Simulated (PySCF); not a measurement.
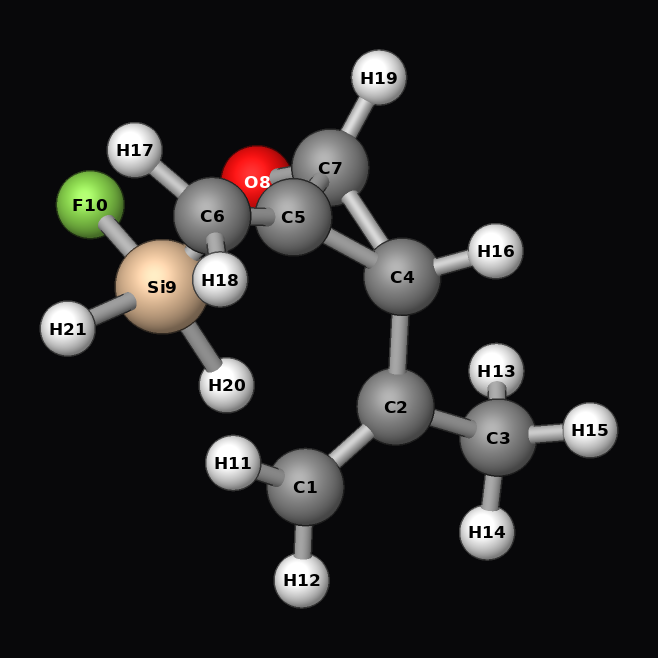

The computed structure is the end point of a GFN2-xTB optimisation. No frequency run is at hand to confirm it as a minimum. Method: GIAO PBE0/pcSseg-1 NMR shielding, non-relativistic, gas phase (PySCF 2.14.0). Principal shieldings σ11 ≤ σ22 ≤ σ33, span Ω = σ33 − σ11, skew κ = 3(σiso − σ22)/Ω.

Give the shielding tensors of the F atoms.

```tsv
atom	σ11	σ22	σ33	σiso	Ω	κ
F10	257.5	360.5	390.7	336.2	133.2	−0.55
```

Shieldings and span in ppm.

The geometry is semi-empirical. Around Si such bond lengths and angles can be off by a tenth of an ångström or more and by several degrees, and values that hang on the shape move with them.

The PBE0/pcSseg-1 NMR shielding run behind this (21 atoms in its input) took 1.9 min on one thread of Arm Neoverse N1, with a peak memory of 1.1 GiB. The host was shared, so the time is rough.
